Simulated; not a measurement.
# Li2O (111) on ZrC(111): work function and capacitance, part 4 of 4

How does Li2O (111) on ZrC(111) act as a gate dielectric or work-function layer?

Plane-wave DFT, PBEsol, built-in PAW.

So far, work function, upper face (eV): step 2 (the bare metal) 4.50; step 3 (10 atoms, units 1) 2.94; step 6 (13 atoms, units 2) 2.06.

## Step 9: Film on the metal, relaxed, 16 atoms, units 3

System of this step: 3 units of Li2O (111) on ZrC(111). The cell holds 16 atoms: 4 Zr, 3 C, 6 Li and 3 O. Its edges and angles: a = 3.267 Å, b = 3.267 Å, c = 35.467 Å, α = 90.0°, β = 90.0°, γ = 120.0°. Regions: metal, 7 atoms (4 Zr and 3 C); film, 9 atoms (6 Li and 3 O). Vacuum lies along c.

The next thickness, treated alike, to see whether the work function has settled and what the added layers screen.

Input file input.yaml:

```yaml
crystal:
  lattice:
    - [3.26683333, 0.0, 0.0]
    - [-1.63341666, 2.82916065, 0.0]
    - [0.0, 0.0, 35.4668112194]
  atoms:
    - { symbol: Zr, position: [0.66666667, 0.33333333, 0.2537583642] }
    - { symbol: C, position: [0.0, 0.0, 0.2925421141] }
    - { symbol: Zr, position: [0.33333333, 0.66666667, 0.331325864] }
    - { symbol: C, position: [0.66666667, 0.33333333, 0.3701096139] }
    - { symbol: Zr, position: [0.0, 0.0, 0.4088933637] }
    - { symbol: C, position: [0.33333333, 0.66666667, 0.4476771136] }
    - { symbol: Zr, position: [0.66666667, 0.33333333, 0.4864608635] }
    - { symbol: Li, position: [3.3e-09, 0.9999999967, 0.5582237289] }
    - { symbol: O, position: [0.6666666633, 0.3333333367, 0.5770255196] }
    - { symbol: Li, position: [0.3333333333, 0.6666666667, 0.5958273103] }
    - { symbol: Li, position: [0.6666666633, 0.3333333367, 0.6334308916] }
    - { symbol: O, position: [0.3333333333, 0.6666666667, 0.6522326823] }
    - { symbol: Li, position: [3.3e-09, 0.9999999967, 0.671034473] }
    - { symbol: Li, position: [0.3333333333, 0.6666666667, 0.7086380544] }
    - { symbol: O, position: [3.3e-09, 0.9999999967, 0.7274398451] }
    - { symbol: Li, position: [0.6666666633, 0.3333333367, 0.7462416358] }
kpoints:
  mp_grid: { grid: [12, 12, 1] }
hamiltonian:
  xc: pbesol
scf:
  occupations: { method: fermi_dirac, width: 0.1 }
  convergence: { dr2_threshold: 1.0e-09 }
efield:
  axis: 3
  dipole_correction: true
  ramp_position: 0.97
  ramp_width: 0.06
relax:
  f_tol: 0.01
  max_steps: 90
  constraints: [{ sites: [0, 1, 2] }]
output:
  write_potential: true
  write_density: true
  volumetric_format: npy
```

Command:

```bash
$ dft run input.yaml --threads 4 --pin off --max-ram 8192MiB --backend cpu --events-out ev --progress --plain --runs-dir out
```

Numbers of over 12 decimals in the logs are rounded to 6 here.

Output:

```text
[...]
Crystal: 16 atoms, lattice volume = 327.798 Å³
Basis set: ecut = 420 eV, 6527 PW (Γ), exchange–correlation on 48×48×480 points (8 copies of the dense FFT grid, shifted against one another)
Bands: 64, of which v1, the nominal top of the filled ones, is band 48 counted from 1 (47 counted from 0)
Symmetry: 6 space group operations
[...]
- { symbol: Li, position: [0.333333, 0.666667, 0.571236] }
    - { symbol: Li, position: [0.666667, 0.333333, 0.609068] }
    - { symbol: O, position: [0.333333, 0.666667, 0.626493] }
    - { symbol: Li, position: [0.0, 1.0, 0.645891] }
    - { symbol: Li, position: [0.333333, 0.666667, 0.683113] }
    - { symbol: O, position: [0.0, 1.0, 0.701081] }
    - { symbol: Li, position: [0.666667, 0.333333, 0.719683] }
[key lines of the parts left out:]
SCF converged after 11 iterations
Free energy (F): -20167.653651 eV
Fermi energy:    4.660394 eV
Dipole field:    D = 0.075131 V/Å  (p = 0.136102 e·Å, saw-weighted, corrected)
Work function:   Φ+ = 1.7219 eV   Φ− = 4.3868 eV
```

Wall time 5.2 min (4 threads of Intel Xeon at 2.50GHz (Skylake/Cascade Lake), shared host); peak memory 1 GiB; 19 min of CPU time.

The steps of the relaxation:

```csv
step,energy less that of the first step (eV),largest force component (eV/Å)
1,0.0000,1.4994
2,-0.1859,0.9734
3,-0.2353,0.4682
4,-0.2848,0.2891
5,-0.3315,0.2106
6,-0.3671,0.1361
7,-0.3798,0.1236
8,-0.3810,0.0969
9,-0.3819,0.0462
10,-0.3821,0.0164
11,-0.3822,0.0071
```

The run keeps the 6 symmetry operations that it works with, so distortions that break them were not tested.

The atoms that moved most (Å):

```csv
atom,dx,dy,dz,length
Li16,0.000,0.000,-0.942,0.942
O15,0.000,0.000,-0.935,0.935
O12,0.000,0.000,-0.913,0.913
Li14,0.000,0.000,-0.905,0.905
Li13,0.000,0.000,-0.892,0.892
Li10,0.000,0.000,-0.872,0.872
O9,0.000,0.000,-0.867,0.867
Li11,0.000,0.000,-0.864,0.864
```

Running mean over 2.751 and then 2.667 Å of the planar mean; the ramp of the sawtooth is left out. Electron's electrostatic potential energy less the Fermi level against z:

```csv
z (Å),electron's electrostatic potential energy less the Fermi level (eV)
5.0,4.26
7.5,-1.66
10.0,-9.53
12.5,-10.1
15.0,-10.1
17.5,-8.38
20.0,-5.26
22.5,-4.96
25.0,-3.98
27.5,0.629
30.0,1.66
```

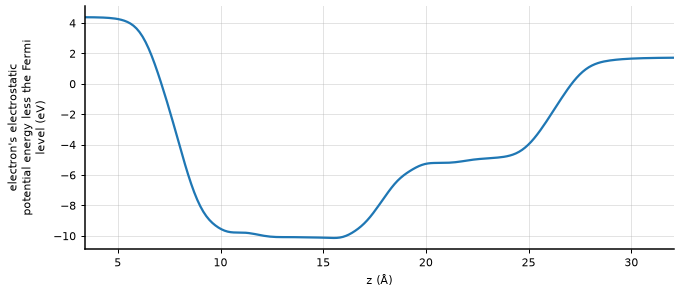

Electron's electrostatic potential energy less the Fermi level, plotted against z.

The relaxation took 11 steps and lowered the energy by 0.38 eV; the largest force on the free atoms ends at 0.0071 eV/Å.

By hand: a sheet of dipoles makes a step −p/(ε₀A) in the electron's potential. With e/ε₀ = 180.95 V·Å, p = 0.1361 e·Å and A = 9.24 Å², that is −180.95 × (0.1361) / 9.24 = -2.665 eV, and the two vacuum levels of the run differ by -2.665 eV.

The work function is now 1.72 eV, -2.77 eV from the bare metal.

## Step 10: Atoms held, 16 atoms, units 3, field 0.1 V/Å

Input file input.yaml:

```yaml
crystal:
  lattice:
    - [3.2668333279, -2.9e-09, 0.0]
    - [-1.6334166614, 2.8291606533, 0.0]
    - [0.0, 0.0, 35.4668112194]
  atoms:
    - { symbol: Zr, position: [0.6666666667, 0.3333333333, 0.2537583642] }
    - { symbol: C, position: [0.0, 0.0, 0.2925421141] }
    - { symbol: Zr, position: [0.3333333333, 0.6666666667, 0.331325864] }
    - { symbol: C, position: [0.6666666667, 0.3333333333, 0.3695798822] }
    - { symbol: Zr, position: [0.0, 0.0, 0.4056229391] }
    - { symbol: C, position: [0.3333333333, 0.6666666667, 0.4477467431] }
    - { symbol: Zr, position: [0.6666666667, 0.3333333333, 0.480293554] }
    - { symbol: Li, position: [0.0, 1.0, 0.5393513944] }
    - { symbol: O, position: [0.6666666667, 0.3333333333, 0.5525768635] }
    - { symbol: Li, position: [0.3333333333, 0.6666666667, 0.5712357964] }
    - { symbol: Li, position: [0.6666666667, 0.3333333333, 0.6090678992] }
    - { symbol: O, position: [0.3333333333, 0.6666666667, 0.6264934799] }
    - { symbol: Li, position: [0.0, 1.0, 0.6458905057] }
    - { symbol: Li, position: [0.3333333333, 0.6666666667, 0.6831134208] }
    - { symbol: O, position: [0.0, 1.0, 0.7010808237] }
    - { symbol: Li, position: [0.6666666667, 0.3333333333, 0.7196830734] }
kpoints:
  mp_grid: { grid: [12, 12, 1] }
hamiltonian:
  xc: pbesol
scf:
  occupations: { method: fermi_dirac, width: 0.1 }
  convergence: { dr2_threshold: 1.0e-10 }
efield:
  axis: 3
  dipole_correction: true
  ramp_position: 0.9447
  ramp_width: 0.0708
  amplitude: 0.1
output:
  write_potential: true
  write_density: true
  volumetric_format: npy
```

Output:

```text
[...]
Crystal: 16 atoms, lattice volume = 327.798 Å³
Basis set: ecut = 420 eV, 6527 PW (Γ)
Bands: 64, of which v1, the nominal top of the filled ones, is band 48 counted from 1 (47 counted from 0)
Symmetry: 6 space group operations
[...]
k-points: 19 of 144 (time reversal used)
[...]
k-point 0: bands = [... 44 lower, 3.6524, 3.6524, 4.1135, 4.6647, 4.9396, 5.6351, 5.6351, 5.7685, ... 12 higher]
  k-point 1: bands = [... 44 lower, 3.2206, 3.5935, 4.1461, 4.7844, 4.9601, 5.2527, 5.6916, 5.7781, ... 12 higher]
  k-point 2: bands = [... 44 lower, 2.7100, 3.4515, 4.0623, 4.5277, 4.8822, 5.1354, 5.4448, 6.0550, ... 12 higher]
  k-point 18: bands = [... 44 lower, 2.0795, 2.2627, 4.3199, 4.6423, 4.9217, 5.0625, 7.1584, 7.4811, ... 12 higher]
[key lines of the parts left out:]
SCF converged after 27 iterations
Free energy (F): -20167.673360 eV
Fermi energy:    4.660463 eV
Dipole field:    D = 0.140317 V/Å  (p = 0.254189 e·Å, saw-weighted, corrected)
```

It took 64 s on 4 threads; peak memory 1.1 GiB; 4 min of CPU time.

The dipole is 0.254 e·Å.

## Step 11: Atoms held, 16 atoms, units 3, field -0.1 V/Å

Changes to input.yaml since step 10:

```diff
@@ -34,3 +34,3 @@
   ramp_width: 0.0708
-  amplitude: 0.1
+  amplitude: -0.1
 output:
```

Output:

```text
[...]
Crystal: 16 atoms, lattice volume = 327.798 Å³
Basis set: ecut = 420 eV, 6527 PW (Γ)
Bands: 64, of which v1, the nominal top of the filled ones, is band 48 counted from 1 (47 counted from 0)
Symmetry: 6 space group operations
[...]
k-points: 19 of 144 (time reversal used)
[...]
k-point 0: bands = [... 44 lower, 3.5428, 3.5428, 4.0385, 4.4979, 4.8368, 5.5256, 5.5256, 5.6622, ... 12 higher]
  k-point 1: bands = [... 44 lower, 3.1120, 3.4839, 4.0655, 4.6190, 4.8587, 5.1439, 5.5861, 5.6686, ... 12 higher]
  k-point 2: bands = [... 44 lower, 2.6006, 3.3421, 3.9683, 4.4243, 4.7754, 4.9752, 5.3421, 5.9544, ... 12 higher]
  k-point 18: bands = [... 44 lower, 1.9699, 2.1541, 4.2103, 4.5323, 4.8120, 4.9544, 7.0491, 7.3775, ... 12 higher]
[key lines of the parts left out:]
SCF converged after 37 iterations
Free energy (F): -20167.646164 eV
Fermi energy:    4.551374 eV
Dipole field:    D = 0.009189 V/Å  (p = 0.016646 e·Å, saw-weighted, corrected)
```

Wall time 85 s (4 threads); peak memory 1 GiB.

The dipole is 0.0166 e·Å.

## Step 12: Work function against thickness

This step: plane-wave DFT, PBEsol, built-in PAW; work function against the film's thickness.

The runs are now put side by side.

Work function, upper face against units of the film:

```csv
units of the film,"work function, upper face (eV)"
0.00,4.50
1.00,2.94
2.00,2.06
3.00,1.72
```

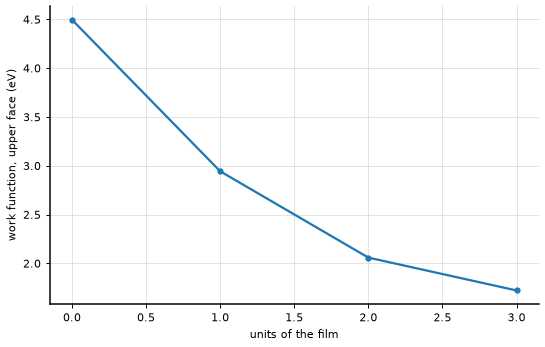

Work function, upper face against units of the film.

The dipole along the normal by units of the film:

```csv
units of the film,dipole along the normal (e·Å)
0.00,-0.00468
1.00,0.0738
2.00,0.119
3.00,0.136
```

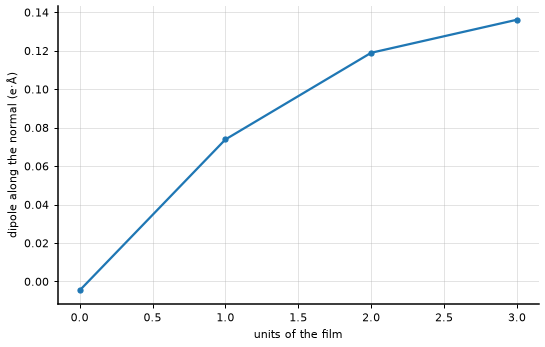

Dipole along the normal, plotted against units of the film.

## Step 13: The same run with other settings

This step: plane-wave DFT, PBEsol, built-in PAW.

System of this step: 1 unit of Li2O (111) on ZrC(111). The cell holds 10 atoms: 4 Zr, 3 C, 2 Li and 1 O. Cell: a = 3.267 Å, b = 3.267 Å, c = 30.132 Å, α = 90.0°, β = 90.0°, γ = 120.0°. Regions: metal, 7 atoms (4 Zr and 3 C); film, 3 atoms (2 Li and 1 O). Vacuum lies along c.

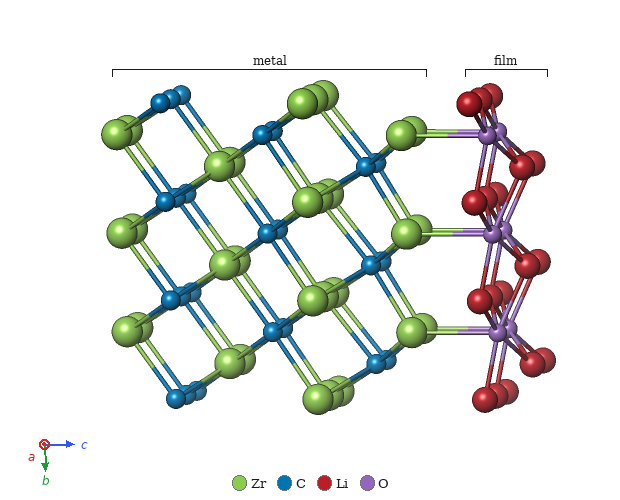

The cell of this step (zirconium green, carbon blue, lithium red, oxygen purple). Bonds to atoms that aren't drawn are left out. 2×3×1 cells are drawn. Some periodic images of atoms are drawn too.

A run with a changed input: it repeats the earlier run at 0.1 V/Å, 1 unit with scf.eigensolver.kind to davidson and basis.precision to f64.

Input file input.yaml:

```yaml
crystal:
  lattice:
    - [3.2668333279, -2.9e-09, 0.0]
    - [-1.6334166614, 2.8291606533, 0.0]
    - [0.0, 0.0, 30.1320947321]
  atoms:
    - { symbol: Zr, position: [0.6666666667, 0.3333333333, 0.2986848435] }
    - { symbol: C, position: [0.0, 0.0, 0.3443350364] }
    - { symbol: Zr, position: [0.3333333333, 0.6666666667, 0.3899852292] }
    - { symbol: C, position: [0.6666666667, 0.3333333333, 0.4350269281] }
    - { symbol: Zr, position: [0.0, 0.0, 0.477449128] }
    - { symbol: C, position: [0.3333333333, 0.6666666667, 0.5271182243] }
    - { symbol: Zr, position: [0.6666666667, 0.3333333333, 0.5653338865] }
    - { symbol: Li, position: [0.0, 1.0, 0.6338529577] }
    - { symbol: O, position: [0.6666666667, 0.3333333333, 0.6458226897] }
    - { symbol: Li, position: [0.3333333333, 0.6666666667, 0.6735654749] }
kpoints:
  mp_grid: { grid: [12, 12, 1] }
hamiltonian:
  xc: pbesol
scf:
  occupations: { method: fermi_dirac, width: 0.1 }
  convergence: { dr2_threshold: 1.0e-10 }
  eigensolver: { kind: davidson }
efield:
  axis: 3
  dipole_correction: true
  ramp_position: 0.9384
  ramp_width: 0.0799
  amplitude: 0.1
output:
  write_potential: true
  write_density: true
  volumetric_format: npy
basis:
  precision: f64
```

Output:

```text
[...]
Crystal: 10 atoms, lattice volume = 278.493 Å³
Basis set: ecut = 420 eV, 5537 PW (Γ)
Bands: 46, of which v1, the nominal top of the filled ones, is band 36 counted from 1 (35 counted from 0)
Symmetry: 6 space group operations
[...]
k-points: 19 of 144 (time reversal used)
[...]
SCF iter   1: F=—  HF=-18240.478726 eV  |F-HF|=—  |Δ(HF+E_count)|=         —  Δρ=9.10e-2  dr2=1.39e2  ethr=1.00e-1  p=0.075 e·Å  D=4.88e-2 V/Å  ΔV_dip=-1.47 eV  dr2_dipole=3.20e1  V_vac-E_F(+/−)=9.43/8.20 eV  ⟨swp⟩=3.8  Hψ=2433  notcnv=0
[...]
SCF iter  32: F=-18227.968254 eV  HF=-18227.968254 eV  |F-HF|=1.09e-11  |Δ(HF+E_count)|=  6.18e-11  Δρ=1.03e-7  dr2=7.49e-11  ethr=1.00e-12  p=0.158 e·Å  D=1.03e-1 V/Å  ΔV_dip=-3.10 eV  dr2_dipole=1.61e-11  V_vac-E_F(+/−)=3.38/3.78 eV  ⟨swp⟩=2.4  Hψ=1614  notcnv=0
[...]
SCF 1 converged in 32 iterations: F = -18227.968254 eV  dr2 = 7.49e-11
[...]
SCF converged after 32 iterations
Free energy (F): -18227.968254 eV
[...]
Internal energy: -18227.776250 eV  (E = F + TS)
E sigma→0 (E₀):  -18227.872252 eV
Entropy (-TS):   -0.192004 eV (-19.200 meV/atom)
Fermi energy:    4.077959 eV
Dipole field:    D = 0.102936 V/Å  (p = 0.158424 e·Å, saw-weighted, corrected)
Work function:   not extracted (applied field tilts the vacuum); planar V_es + V_field profile in the machine report
[...]
--- Band table (eV; the first three rows and the last of 19) ---
  k-point 0: bands = [... 32 lower, 3.0482, 3.0482, 3.5184, 3.6674, 4.3803, 5.0353, 5.0353, 5.7158, ... 6 higher]
  k-point 1: bands = [... 32 lower, 2.6211, 2.9917, 3.5570, 3.7827, 4.4115, 4.6772, 5.1768, 5.2770, ... 6 higher]
  k-point 2: bands = [... 32 lower, 2.1070, 2.8539, 3.4746, 3.9369, 4.1010, 4.4364, 4.8533, 5.5363, ... 6 higher]
  k-point 18: bands = [... 32 lower, 1.4640, 1.6686, 3.6814, 4.0611, 4.3398, 4.5992, 6.5545, 6.8979, ... 6 higher]
```

Wall time 54 s (4 threads); peak memory 0.73 GiB.

Numbers from this step:

```yaml
energy_at_zero_smearing: -18227.8723 eV
dipole_along_the_normal: 0.1584 e·Å
```

```csv
quantity,this run,earlier run,difference
dipole along the normal (e·Å),0.1584,0.1584,-1.5e-5
```

The dipole moves by under 0.5 % or 5e-5 e·Å. The run took 32 SCF cycles against 26.

## Step 14: Varying the input

An input spoilt on purpose, to show how the run answers: it repeats the earlier run at 0.1 V/Å, 1 unit with efield.axis from 3 to 1, and scf.max_iter set to 80.

Changes to input.yaml since step 13:

```diff
@@ -23,5 +23,5 @@
   convergence: { dr2_threshold: 1.0e-10 }
-  eigensolver: { kind: davidson }
+  max_iter: 80
 efield:
-  axis: 3
+  axis: 1
   dipole_correction: true
@@ -34,3 +34 @@
   volumetric_format: npy
-basis:
-  precision: f64
```

Output:

```text
Engine: dft, x86_64-unknown-linux-gnu
Pseudopotentials: kind: paw
Pseudopotential: Zr, paw, valence charge 12, recommended cutoff 420 eV (normal), Zr.paw
Pseudopotential: C, paw, valence charge 4, recommended cutoff 420 eV (normal), C.paw
Pseudopotential: Li, paw, valence charge 3, recommended cutoff 420 eV (normal), Li.paw
Pseudopotential: O, paw, valence charge 6, recommended cutoff 420 eV (normal), O.paw
Functional definition: PBEsol
  exchange = pbesol_x
  correlation = pbesol_c
Crystal: 10 atoms, lattice volume = 278.493 Å³
Basis set: ecut = 420 eV, 5537 PW (Γ)
Bands: 46, of which v1, the nominal top of the filled ones, is band 36 counted from 1 (35 counted from 0)
Symmetry: 2 space group operations
k-points: 43 of 144 (time reversal used)
Non-local potential: Zr, projectors of the file, l = 0: 3, l = 1: 2, l = 2: 2, l = 3: 2
Non-local potential: C, projectors of the file, l = 0: 2, l = 1: 2, l = 2: 1
Non-local potential: Li, projectors of the file, l = 0: 3, l = 1: 2, l = 2: 1
Non-local potential: O, projectors of the file, l = 0: 2, l = 1: 2, l = 2: 1
PAW form: soft (Blöchl's): semilocal exchange-correlation on the pseudo side does not see the compensation charge
PAW frozen core: Zr, regenerated for the run's functional, and the local potential with it (the file was generated under x = pbe(κ = 0.804, μ = 0.219515), c = pbe(β = 0.066725))
PAW frozen core: C, regenerated for the run's functional, and the local potential with it (the file was generated under x = pbe(κ = 0.804, μ = 0.219515), c = pbe(β = 0.066725))
PAW frozen core: O, regenerated for the run's functional, and the local potential with it (the file was generated under x = pbe(κ = 0.804, μ = 0.219515), c = pbe(β = 0.066725))
PAW one-centre angular grid: Zr, 590 points (default); XC on 64 Gauss nodes
PAW one-centre angular grid: C, 110 points (default); XC on 64 Gauss nodes
PAW one-centre angular grid: Li, 110 points (default); XC on 64 Gauss nodes
PAW one-centre angular grid: O, 110 points (default); XC on 64 Gauss nodes
Initial density: superposition of atomic densities (neutral atoms: chi_scale 0, normalization atom, screened)
Initial wavefunctions: pseudopotential atomic-orbital guess
Functional: x = pbesol(κ = 0.804, μ = 0.123457), c = pbesol(β = 0.046)
Error: efield: ion 1 (C) at fractional coordinate 0.0000 along the field axis lies inside the sawtooth ramp with 2 of the planes that the density is read on at each end, [0.8551, 0.1016] — the ramp must sit in vacuum (an ion there feels the fictitious reversed slope); set or move the ramp (efield.ramp_position / ramp_width) or move the geometry
```

The job ended after 1.1 s (4 threads; peak memory 0.47 GiB).

The input was rejected at the start.

The program's message: “Error: efield: ion 1 (C) at fractional coordinate 0.0000 along the field axis lies inside the sawtooth ramp with 2 of the planes that the density is read on at each end, [0.8551, 0.1016] — the ramp mu …”

The fault put into the input: the field along an axis without vacuum.

## Step 15: Results

| Property | Result |
| --- | --- |
| work function of the strained metal | 4.50 eV |
| work function with 1 unit | 2.94 eV |
| work function with 2 units | 2.06 eV |
| work function with 3 units | 1.72 eV |

In words: The thickest film changes the work function by -2.77 eV, to 1.72 eV; no ε of the film was obtained. The change has not levelled off over these thicknesses. A fall is what compression of the metal's electron tail, or electrons passing from film to metal, would give. In some field runs the program warns of electrons in the vacuum, so the response of those films is left out. Film thickness counts from the metal's top layer to the film's top atom, and the fit includes the thinnest film, which has no interior. There is no dispersion term, so a weakly bound film may sit too far out, which weakens the change of the work function. The metal is strained by -1.7 % against its tabulated lattice to fit the film, and one registry was run. In 2 runs of the series (-0.1 V/Å) the program warns that electrons reach the sawtooth's ramp, which makes dipole and work function less sure.

[Logs are printed without paths, hosts, clocks, repeated set-up lines and the standing remarks that a program may print on its own settings, such as how far it seeks lower states.]

[Hosts, paths, dates, database ids (printed as entryN), source tags and the programs' standing remarks are cut or masked in the printed files.]

[Maps of the electrostatic potential energy from the program leave out the sawtooth potential of an applied field or a dipole correction, so their vacuum need not be flat; planar profiles and work functions include it.]
